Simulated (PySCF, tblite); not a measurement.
# nitrobenzene (C₆H₅NO₂): infrared bands, NMR shifts, spin-spin couplings, electronic excitations and core binding energies in gas and solvents, part 3 of 4

tblite 0.8.0 and PySCF 2.14.0. Atoms count from 0.

### 9 X-ray photoelectron lines: SCAN, X2C

Job settings and geometry (Å):

```
{"job": {"kind": "xps"}, "charge": 0, "multiplicity": 1}
O      2.836954    -1.021659    -0.596103
N      2.310423     0.010801    -0.246348
O      2.892092     1.047064    -0.016625
C      0.847798     0.004818    -0.088784
C      0.211586     1.167040     0.335140
C     -1.172647     1.150737     0.479275
C     -1.892773    -0.011466     0.199251
C     -1.233100    -1.165664    -0.225534
C      0.150692    -1.164759    -0.372676
H      0.809206     2.054608     0.543048
H     -1.692879     2.051275     0.812360
H     -2.979288    -0.017726     0.312465
H     -1.799819    -2.073132    -0.444237
H      0.703313    -2.044965    -0.701120
```

Level: delta-SCF UKS SCAN, pcX-2 on the ionised atom, pcseg-1 elsewhere, spin-free X2C.

Log:

```text
ground state, core basis on atom 0 (O), 182 functions
  cycle   1  E = -436.49545018  |g| = 1.15e+00
  cycle   2  E = -435.67383129  |g| = 2.44e+00
  cycle   3  E = -436.68071253  |g| = 5.10e-01
  cycle   4  E = -436.71353492  |g| = 3.56e-01
  cycle   5  E = -436.73668042  |g| = 1.02e-01
  cycle   6  E = -436.73918388  |g| = 3.26e-02
  cycle   7  E = -436.73946257  |g| = 1.10e-02
  cycle   8  E = -436.73949225  |g| = 4.25e-03
  cycle   9  E = -436.73949647  |g| = 1.12e-03
  cycle  10  E = -436.73949793  |g| = 2.10e-04
  E(ground) = -436.76048450 Eh
hole in O 1s of atom 0
  cycle   1  E = -416.10478389  |g| = 2.22e+00
  cycle   2  E = -413.20757175  |g| = 2.97e+00
  cycle   3  E = -415.04604851  |g| = 1.63e+00
  cycle   4  E = -415.96341263  |g| = 1.23e+00
  cycle   5  E = -416.83935050  |g| = 4.56e-01
  cycle   6  E = -416.90220957  |g| = 3.58e-01
  cycle   7  E = -416.94625758  |g| = 1.21e-01
  cycle   8  E = -416.95184482  |g| = 5.88e-02
  cycle   9  E = -416.95373799  |g| = 1.21e-02
  cycle  10  E = -416.95380870  |g| = 4.86e-03
  cycle  11  E = -416.95381792  |g| = 3.19e-03
  cycle  12  E = -416.95382352  |g| = 1.36e-03
  cycle  13  E = -416.95382615  |g| = 6.64e-04
  cycle  14  E = -416.95382669  |g| = 4.96e-04
  E(ion) = -416.97526343 Eh   <S^2> = 0.7673   hole on atom = 1.000   binding energy = 538.383 eV
ground state, core basis on atom 1 (N), 182 functions
  cycle   1  E = -436.73163587  |g| = 1.16e-01
  cycle   2  E = -436.71579392  |g| = 2.91e-01
  cycle   3  E = -436.73209878  |g| = 7.28e-02
  cycle   4  E = -436.73278235  |g| = 4.78e-02
  cycle   5  E = -436.73320144  |g| = 4.72e-03
  cycle   6  E = -436.73320699  |g| = 2.02e-03
  cycle   7  E = -436.73320846  |g| = 4.08e-04
  E(ground) = -436.75391390 Eh
hole in N 1s of atom 1
  cycle   1  E = -420.90495118  |g| = 1.87e+00
  cycle   2  E = -418.02943897  |g| = 3.05e+00
  cycle   3  E = -421.18491528  |g| = 8.31e-01
  cycle   4  E = -420.54570720  |g| = 1.10e+00
  cycle   5  E = -421.48767482  |g| = 4.52e-01
  cycle   6  E = -421.56140059  |g| = 2.48e-01
  cycle   7  E = -421.58484165  |g| = 1.94e-01
  cycle   8  E = -421.60470693  |g| = 1.01e-01
  cycle   9  E = -421.60493967  |g| = 9.48e-02
  cycle  10  E = -421.60930446  |g| = 1.48e-02
  cycle  11  E = -421.60942420  |g| = 6.95e-03
  cycle  12  E = -421.60946816  |g| = 5.70e-03
  cycle  13  E = -421.60949348  |g| = 5.04e-03
  cycle  14  E = -421.60952943  |g| = 2.44e-03
  cycle  15  E = -421.60954349  |g| = 1.89e-03
  cycle  16  E = -421.60954942  |g| = 1.14e-03
  cycle  17  E = -421.60955109  |g| = 7.43e-04
  cycle  18  E = -421.60955183  |g| = 6.07e-04
  cycle  19  E = -421.60955347  |g| = 5.97e-04
  cycle  20  E = -421.60955347  |g| = 5.91e-04
  cycle  21  E = -421.60955358  |g| = 6.01e-04
  cycle  22  E = -421.60955303  |g| = 6.12e-04
  cycle  23  E = -421.60955242  |g| = 6.02e-04
  cycle  24  E = -421.60954997  |g| = 5.95e-04
  cycle  25  E = -421.60954591  |g| = 5.69e-04
  cycle  26  E = -421.60954153  |g| = 4.43e-04
  E(ion) = -421.62876646 Eh   <S^2> = 0.8205   hole on atom = 1.000   binding energy = 411.576 eV
ground state, core basis on atom 3 (C), 182 functions
  cycle   1  E = -436.71279633  |g| = 6.35e-02
  cycle   2  E = -436.71256485  |g| = 4.32e-02
  cycle   3  E = -436.71275185  |g| = 3.31e-02
  cycle   4  E = -436.71292775  |g| = 1.84e-02
  cycle   5  E = -436.71299450  |g| = 4.47e-03
  cycle   6  E = -436.71299646  |g| = 9.97e-04
  cycle   7  E = -436.71300144  |g| = 1.84e-04
  E(ground) = -436.73719789 Eh
hole in C 1s of atom 3
  cycle   1  E = -425.39246661  |g| = 1.53e+00
  cycle   2  E = -423.24634949  |g| = 2.66e+00
  cycle   3  E = -425.71074014  |g| = 7.84e-01
  cycle   4  E = -425.87346426  |g| = 5.14e-01
  cycle   5  E = -425.98064849  |g| = 9.99e-02
  cycle   6  E = -425.98425106  |g| = 2.83e-02
  cycle   7  E = -425.98427558  |g| = 3.11e-02
  cycle   8  E = -425.98463345  |g| = 1.48e-02
  cycle   9  E = -425.98477472  |g| = 5.47e-03
  cycle  10  E = -425.98483326  |g| = 4.71e-03
  cycle  11  E = -425.98491009  |g| = 4.28e-03
  cycle  12  E = -425.98497611  |g| = 3.73e-03
  cycle  13  E = -425.98511351  |g| = 2.44e-03
  cycle  14  E = -425.98512784  |g| = 1.73e-03
  cycle  15  E = -425.98512908  |g| = 1.45e-03
  cycle  16  E = -425.98513224  |g| = 9.25e-04
  cycle  17  E = -425.98513322  |g| = 2.96e-04
  E(ion) = -426.00850790 Eh   <S^2> = 0.8180   hole on atom = 1.000   binding energy = 291.943 eV
ground state, core basis on atom 4 (C), 182 functions
  cycle   1  E = -436.71055746  |g| = 5.93e-02
  cycle   2  E = -436.71041904  |g| = 3.30e-02
  cycle   3  E = -436.71036814  |g| = 3.59e-02
  cycle   4  E = -436.71057268  |g| = 2.17e-02
  cycle   5  E = -436.71067101  |g| = 3.01e-03
  cycle   6  E = -436.71067377  |g| = 8.76e-04
  cycle   7  E = -436.71067343  |g| = 2.01e-04
  E(ground) = -436.73458079 Eh
hole in C 1s of atom 4
  cycle   1  E = -425.42341719  |g| = 1.52e+00
  cycle   2  E = -424.04730925  |g| = 2.19e+00
  cycle   3  E = -425.71347305  |g| = 7.45e-01
  cycle   4  E = -425.68901509  |g| = 8.40e-01
  cycle   5  E = -425.93798528  |g| = 3.92e-01
  cycle   6  E = -426.00707478  |g| = 1.11e-01
  cycle   7  E = -426.01171368  |g| = 5.19e-02
  cycle   8  E = -426.01271376  |g| = 2.02e-02
  cycle   9  E = -426.01294669  |g| = 8.27e-03
  cycle  10  E = -426.01303741  |g| = 6.47e-03
  cycle  11  E = -426.01312115  |g| = 5.55e-03
  cycle  12  E = -426.01327165  |g| = 4.86e-03
  cycle  13  E = -426.01343207  |g| = 3.49e-03
  cycle  14  E = -426.01348472  |g| = 2.13e-03
  cycle  15  E = -426.01347839  |g| = 1.86e-03
  cycle  16  E = -426.01348866  |g| = 2.06e-03
  cycle  17  E = -426.01349056  |g| = 4.72e-04
  E(ion) = -426.03649762 Eh   <S^2> = 0.8328   hole on atom = 1.000   binding energy = 291.110 eV
ground state, core basis on atom 5 (C), 182 functions
  cycle   1  E = -436.71026993  |g| = 6.05e-02
  cycle   2  E = -436.71001039  |g| = 4.17e-02
  cycle   3  E = -436.70997808  |g| = 4.45e-02
  cycle   4  E = -436.71020235  |g| = 3.26e-02
  cycle   5  E = -436.71043043  |g| = 1.23e-03
  cycle   6  E = -436.71042995  |g| = 6.69e-04
  cycle   7  E = -436.71042987  |g| = 2.40e-04
  E(ground) = -436.73408995 Eh
hole in C 1s of atom 5
  cycle   1  E = -425.42667521  |g| = 1.52e+00
  cycle   2  E = -422.76239130  |g| = 2.41e+00
  cycle   3  E = -424.45289801  |g| = 1.49e+00
  cycle   4  E = -425.93329806  |g| = 4.14e-01
  cycle   5  E = -425.88335601  |g| = 5.35e-01
  cycle   6  E = -425.96667371  |g| = 3.30e-01
  cycle   7  E = -426.01159134  |g| = 8.42e-02
  cycle   8  E = -426.01409369  |g| = 3.03e-02
  cycle   9  E = -426.01456429  |g| = 1.30e-02
  cycle  10  E = -426.01469478  |g| = 7.18e-03
  cycle  11  E = -426.01476583  |g| = 5.16e-03
  cycle  12  E = -426.01486245  |g| = 4.70e-03
  cycle  13  E = -426.01495437  |g| = 3.56e-03
  cycle  14  E = -426.01505021  |g| = 3.15e-03
  cycle  15  E = -426.01506089  |g| = 1.80e-03
  cycle  16  E = -426.01506038  |g| = 9.47e-04
  cycle  17  E = -426.01506496  |g| = 6.51e-04
  cycle  18  E = -426.01506364  |g| = 9.39e-04
  cycle  19  E = -426.01506570  |g| = 2.80e-04
  E(ion) = -426.03768574 Eh   <S^2> = 0.8229   hole on atom = 1.000   binding energy = 291.064 eV
ground state, core basis on atom 6 (C), 182 functions
  cycle   1  E = -436.71022110  |g| = 6.03e-02
  cycle   2  E = -436.71001735  |g| = 3.86e-02
  cycle   3  E = -436.71017407  |g| = 2.86e-02
  cycle   4  E = -436.71036678  |g| = 7.01e-03
  cycle   5  E = -436.71037934  |g| = 2.20e-03
  cycle   6  E = -436.71037938  |g| = 9.40e-04
  cycle   7  E = -436.71037939  |g| = 2.17e-04
  E(ground) = -436.73408557 Eh
hole in C 1s of atom 6
  cycle   1  E = -425.42431159  |g| = 1.52e+00
  cycle   2  E = -422.87294418  |g| = 2.38e+00
  cycle   3  E = -424.00645600  |g| = 1.51e+00
  cycle   4  E = -425.88570119  |g| = 5.24e-01
  cycle   5  E = -425.97456907  |g| = 3.01e-01
  cycle   6  E = -426.00749572  |g| = 1.23e-01
  cycle   7  E = -426.01265418  |g| = 5.63e-02
  cycle   8  E = -426.01411195  |g| = 2.45e-02
  cycle   9  E = -426.01453626  |g| = 1.01e-02
  cycle  10  E = -426.01466606  |g| = 7.40e-03
  cycle  11  E = -426.01476547  |g| = 8.44e-03
  cycle  12  E = -426.01488554  |g| = 6.44e-03
  cycle  13  E = -426.01514321  |g| = 4.15e-03
  cycle  14  E = -426.01521329  |g| = 2.67e-03
  cycle  15  E = -426.01518798  |g| = 2.56e-03
  cycle  16  E = -426.01521896  |g| = 1.26e-03
  cycle  17  E = -426.01521972  |g| = 8.31e-04
  cycle  18  E = -426.01522081  |g| = 2.73e-04
  E(ion) = -426.03777953 Eh   <S^2> = 0.8423   hole on atom = 1.000   binding energy = 291.061 eV
```

Run time: 80 s. Hardware: 1 thread of Arm Neoverse V1, shared host; peak memory 0.71 GiB.

The holes in one table. −ε is the ground-state orbital energy:

| hole | stands for | environment | ΔSCF (eV) | −ε (eV) | ⟨S²⟩ |
| --- | --- | --- | --- | --- | --- |
| O1s on O0 | O0, O2 | oxygen bonded to N | 538.38 | 517.5 | 0.767 |
| N1s on N1 | N1 | nitro nitrogen | 411.58 | 392.5 | 0.821 |
| C1s on C3 | C3 | aromatic carbon bearing nitrogen | 291.94 | 275.7 | 0.818 |
| C1s on C4 | C4, C8 | aromatic CH | 291.11 | 274.8 | 0.833 |
| C1s on C5 | C5, C7 | aromatic CH | 291.06 | 274.7 | 0.823 |
| C1s on C6 | C6 | aromatic CH | 291.06 | 274.8 | 0.842 |

Each hole run stands for the others of its class of like atoms.

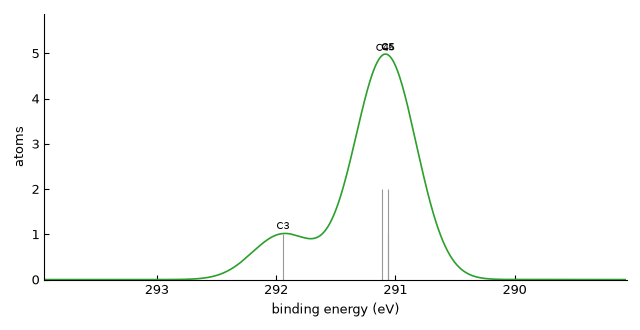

The C1s photoelectron lines, weighted by the number of atoms. Lines are broadened to a width of 0.60 eV (Gaussian).

### 10 NMR shieldings: PBE0/pcSseg-1 in chloroform

Settings changed since step 9:

```diff
@@ -1,2 +1,2 @@
-{"job": {"kind": "xps"}, "charge": 0, "multiplicity": 1}
+{"job": {"kind": "nmr", "xc": "PBE0", "basis": "pcSseg-1", "solvent": "chloroform", "pop": true}, "charge": 0, "multiplicity": 1}
 O      2.836954    -1.021659    -0.596103
```

Level: GIAO PBE0/pcSseg-1 NMR shielding, non-relativistic, IEF-PCM chloroform.

Log:

```text
coarse grid: 12856 points
cycle   1  E = -435.9165796422  dE =  2.000e+00  |g| = 1.142e+00  |ddm| = 3.897e+00
cycle   2  E = -435.4269273536  dE =  4.897e-01  |g| = 2.091e+00  |ddm| = 1.925e+00
cycle   3  E = -436.1491182329  dE = -7.222e-01  |g| = 1.076e-01  |ddm| = 1.277e+00
cycle   4  E = -436.1498929611  dE = -7.747e-04  |g| = 8.722e-02  |ddm| = 1.633e-01
cycle   5  E = -436.1518239723  dE = -1.931e-03  |g| = 1.818e-02  |ddm| = 8.727e-02
cycle   6  E = -436.1518997594  dE = -7.579e-05  |g| = 3.868e-03  |ddm| = 1.647e-02
cycle   7  E = -436.1519027966  dE = -3.037e-06  |g| = 1.825e-03  |ddm| = 4.033e-03
final grid: 127520 points
cycle   8  E = -436.2246714754  dE = -1.468e-05  |g| = 1.358e-02  |ddm| = 4.893e-02
cycle   9  E = -436.2246109056  dE =  6.057e-05  |g| = 2.309e-02  |ddm| = 2.772e-02
cycle  10  E = -436.2247046304  dE = -9.372e-05  |g| = 3.437e-03  |ddm| = 1.708e-02
cycle  11  E = -436.2247069477  dE = -2.317e-06  |g| = 7.358e-04  |ddm| = 2.908e-03
cycle  12  E = -436.2247070393  dE = -9.166e-08  |g| = 2.106e-04  |ddm| = 6.102e-04
cycle  13  E = -436.2247070479  dE = -8.610e-09  |g| = 4.842e-05  |ddm| = 1.897e-04
cycle  14  E = -436.2247070484  dE = -4.922e-10  |g| = 2.246e-05  |ddm| = 6.039e-05
converged SCF energy = -436.2247070484

GIAO shielding tensors (ppm)
atom      isotropic    diamagn.    paramagn.     s11        s22        s33       span
  0 O     -265.100     398.567    -663.666   -599.866   -408.133    212.700    812.566
  1 N     -131.488     311.051    -442.539   -267.960   -181.037     54.533    322.493
  2 O     -265.353     398.538    -663.891   -600.920   -408.175    213.036    813.956
  3 C       31.742     256.664    -224.923    -46.882     34.275    107.834    154.716
  4 C       54.370     252.531    -198.161    -39.723     22.945    179.888    219.611
  5 C       49.241     253.926    -204.685    -57.313     28.375    176.660    233.972
  6 C       41.630     253.639    -212.009    -72.997     20.443    177.442    250.439
  7 C       49.225     253.929    -204.704    -57.358     28.373    176.660    234.018
  8 C       54.202     252.578    -198.376    -40.114     22.912    179.808    219.922
  9 H       22.627      29.879      -7.252     18.610     23.212     26.059      7.449
 10 H       23.379      29.427      -6.049     19.840     24.036     26.259      6.419
 11 H       23.181      29.186      -6.005     20.071     23.208     26.264      6.193
 12 H       23.378      29.435      -6.057     19.842     24.030     26.261      6.420
 13 H       22.606      29.911      -7.305     18.573     23.178     26.067      7.494
```

Run time: 28 s. Hardware: 1 thread of Arm Neoverse V1, shared host; peak memory 1.2 GiB.

This run: δ C3 153.4, C6 143.5, C5 135.9, C4 130.9, H9 8.63, H11 8.07 ppm (means over like atoms).

### 11 NMR shieldings: PBE0/pcSseg-1 in cyclohexane

Settings changed since step 10:

```diff
@@ -1,2 +1,2 @@
-{"job": {"kind": "nmr", "xc": "PBE0", "basis": "pcSseg-1", "solvent": "chloroform", "pop": true}, "charge": 0, "multiplicity": 1}
+{"job": {"kind": "nmr", "xc": "PBE0", "basis": "pcSseg-1", "solvent": "cyclohexane", "pop": false}, "charge": 0, "multiplicity": 1}
 O      2.836954    -1.021659    -0.596103
```

Method: GIAO PBE0/pcSseg-1 NMR shielding, non-relativistic, IEF-PCM cyclohexane.

Log:

```text
coarse grid: 12856 points
cycle   1  E = -435.9102123158  dE =  2.007e+00  |g| = 1.149e+00  |ddm| = 3.898e+00
cycle   2  E = -435.3990919412  dE =  5.111e-01  |g| = 2.126e+00  |ddm| = 1.998e+00
cycle   3  E = -436.1454112425  dE = -7.463e-01  |g| = 1.184e-01  |ddm| = 1.339e+00
cycle   4  E = -436.1462141414  dE = -8.029e-04  |g| = 9.929e-02  |ddm| = 1.907e-01
cycle   5  E = -436.1487478185  dE = -2.534e-03  |g| = 2.027e-02  |ddm| = 1.018e-01
cycle   6  E = -436.1488435941  dE = -9.578e-05  |g| = 4.418e-03  |ddm| = 1.927e-02
cycle   7  E = -436.1488472899  dE = -3.696e-06  |g| = 2.300e-03  |ddm| = 4.721e-03
final grid: 127520 points
cycle   8  E = -436.2216260019  dE = -1.166e-05  |g| = 1.423e-02  |ddm| = 4.882e-02
cycle   9  E = -436.2215447014  dE =  8.130e-05  |g| = 2.568e-02  |ddm| = 3.037e-02
cycle  10  E = -436.2216607825  dE = -1.161e-04  |g| = 4.503e-03  |ddm| = 1.966e-02
cycle  11  E = -436.2216647474  dE = -3.965e-06  |g| = 7.817e-04  |ddm| = 3.736e-03
cycle  12  E = -436.2216648530  dE = -1.055e-07  |g| = 2.109e-04  |ddm| = 6.280e-04
cycle  13  E = -436.2216648619  dE = -8.952e-09  |g| = 5.542e-05  |ddm| = 2.154e-04
cycle  14  E = -436.2216648626  dE = -6.878e-10  |g| = 2.477e-05  |ddm| = 7.062e-05
converged SCF energy = -436.2216648626

GIAO shielding tensors (ppm)
atom      isotropic    diamagn.    paramagn.     s11        s22        s33       span
  0 O     -272.625     398.222    -670.847   -613.532   -416.121    211.778    825.310
  1 N     -129.866     311.022    -440.888   -269.706   -173.931     54.040    323.746
  2 O     -272.905     398.192    -671.097   -614.678   -416.159    212.123    826.801
  3 C       31.847     256.255    -224.408    -48.084     35.177    108.450    156.534
  4 C       54.397     252.606    -198.209    -39.830     23.253    179.769    219.599
  5 C       49.686     254.117    -204.431    -57.120     30.023    176.154    233.274
  6 C       42.675     253.723    -211.048    -71.866     23.008    176.882    248.748
  7 C       49.668     254.120    -204.452    -57.169     30.019    176.153    233.322
  8 C       54.223     252.653    -198.430    -40.226     23.201    179.693    219.918
  9 H       22.663      29.891      -7.228     18.661     23.240     26.089      7.428
 10 H       23.488      29.543      -6.056     19.976     24.115     26.372      6.395
 11 H       23.316      29.293      -5.977     20.219     23.337     26.392      6.173
 12 H       23.487      29.551      -6.064     19.978     24.109     26.374      6.396
 13 H       22.641      29.922      -7.281     18.622     23.204     26.096      7.474
```

Wall time 26 s (1 thread of Arm Neoverse V1, shared host); peak memory 1.2 GiB.

In short: δ C3 153.0, C6 142.1, C5 135.1, C4 130.5, H9 8.61, H11 7.94 ppm (means over like atoms).

[end of part 3 of 4]
